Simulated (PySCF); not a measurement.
C₄H₁₂NSi (SMILES CC(C)(N)[CH][SiH3]) (doublet)

```xyz
18

C    -0.6609   -0.9789    1.2777
C    -0.4494   -0.0772    0.0451
C    -1.6417   -0.2635   -0.9192
N    -0.3279    1.2940    0.5226
C     0.8249   -0.4547   -0.6127
Si    2.3678    0.5241   -0.3491
H    -1.6154   -0.7516    1.7496
H     0.1387   -0.7992    1.9904
H    -0.6509   -2.0261    0.9883
H    -1.7236   -1.3010   -1.2331
H    -2.5715    0.0252   -0.4300
H    -1.5063    0.3554   -1.8050
H    -0.2825    1.9365   -0.2591
H    -1.1224    1.5502    1.0987
H     0.8070   -1.3685   -1.1861
H     2.3030    1.8346   -1.0160
H     3.4703   -0.2377   -0.9487
H     2.6320    0.7451    1.0749
```

Geometry: GFN2-xTB.

Theory: UKS B3LYP, pcH-1 on C H N Si, non-relativistic, mean-field spin-orbit, GIAO in PySCF 2.14.0, density-fitted response routines.

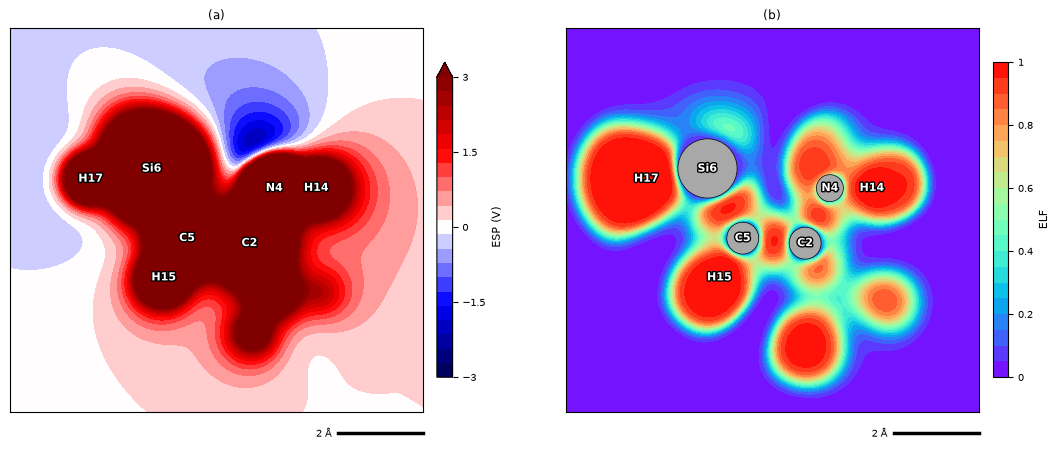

Figure 1. (a) electrostatic potential; (b) ELF on the plane of atoms Si6, C5 and H15. Grey discs cover the atomic cores in the ELF map.

**Describe what can be read from this map.**

- The section cuts through C, N, Si and H sites.
- C–N (1.46 Å): the ELF peaks at about 0.95 between the atoms (a shared electron pair).
- C–C (1.48 Å): the ELF peaks at about 0.95 between the atoms; a shared electron pair.
- C–Si (1.85 Å): the ELF peaks at about 0.95 between the atoms (a covalent bond).
- N–H (1.01 Å): the ELF climbs to about 1 towards the hydrogen, as it does in any bond to H: a covalent bond by its length.
- C–H (1.08 Å): the ELF climbs to about 1 towards the hydrogen (an ordinary covalent bond to hydrogen).
- The ELF also peaks beside N4, away from the bonds: non-bonding electrons, paired or unpaired.
- In this plane, outside the dense part of the molecule, the potential is most negative (−2.1 V) near N4.

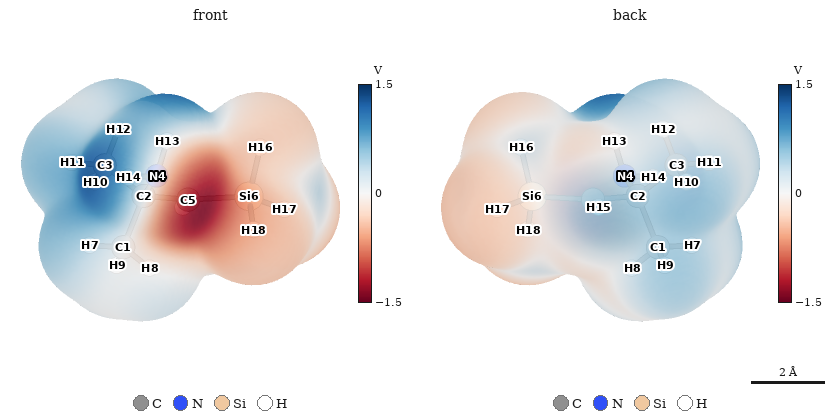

Figure 2. The electrostatic potential painted on the density surface at 0.001 e/bohr³, seen from the front and from behind; red is negative and blue positive.

**Which sites attract a positive test charge, and which a negative one?**

A positive charge is drawn to the negative regions and a negative charge to the positive ones. The most negative region (about −1.3 V, or −30 kcal/mol for a unit charge) lies over N4, the most positive (about +1.2 V, or +28 kcal/mol for a unit charge) over H14. N4 is a likely acceptor of a hydrogen bond.

Cost: the PySCF run behind this (18 atoms in its input) took 85 s of wall time on one thread of Arm Neoverse V1, with a peak memory of 0.97 GiB. The host was shared with other jobs, which can slow a run.
